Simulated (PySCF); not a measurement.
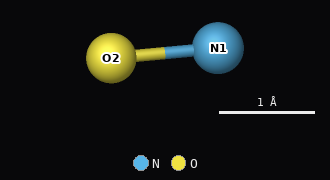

Figure 1. The structure as given in the input (ball-and-stick view, seen at a tilt; atoms are numbered from 1 in the order of the input). Bond lengths as drawn: N–O 1.14 Å.

**Run report: NO, single-point calculation**

System: NO, multiplicity 2, SMILES [N]=O.
Method: r2SCAN/def2-TZVPPD, UKS (PySCF 2.14.0).

The run did not end well. The geometry comes from this level: PBE0-D4/def2-TZVP.

## Input file (calc.py)
```python
# [N]=O
from pyscf import gto, dft

system = gto.M(
    atom='''
N   -0.483620   0.177030  -0.243990
O    0.483620  -0.177030   0.243990
''',
    spin=1,
    basis='def2-tzvppd',
    verbose=3,
    max_memory=1860,
)

mf = dft.UKS(system, xc='r2scan')
mf.grids.level = 5
mf.conv_tol = 1e-10
mf.kernel()
if not mf.converged:
    mf = mf.newton().run(mf.mo_coeff, mf.mo_occ)

etot = mf.e_tot
print('Final energy', etot)
```

Run on 1 thread of Arm Neoverse V2, 24 GiB of memory available, shared host.

Launch command:
```bash
OMP_NUM_THREADS=1 python calc.py
```

## Log
```
WARN: HOMO -0.128732862154193 >= LUMO -0.128732862154189

SCF not converged.
SCF energy = -129.882402353508 after 50 cycles  <S^2> = 0.75390943  2S+1 = 2.0039056
```

## What the run reported

- outcome: stopped at the time limit
- basis functions: 77
- wall time: 2.5 min
- peak memory: 0.55 GiB

## What went wrong

The run was cut off by its time limit, so the output is incomplete.
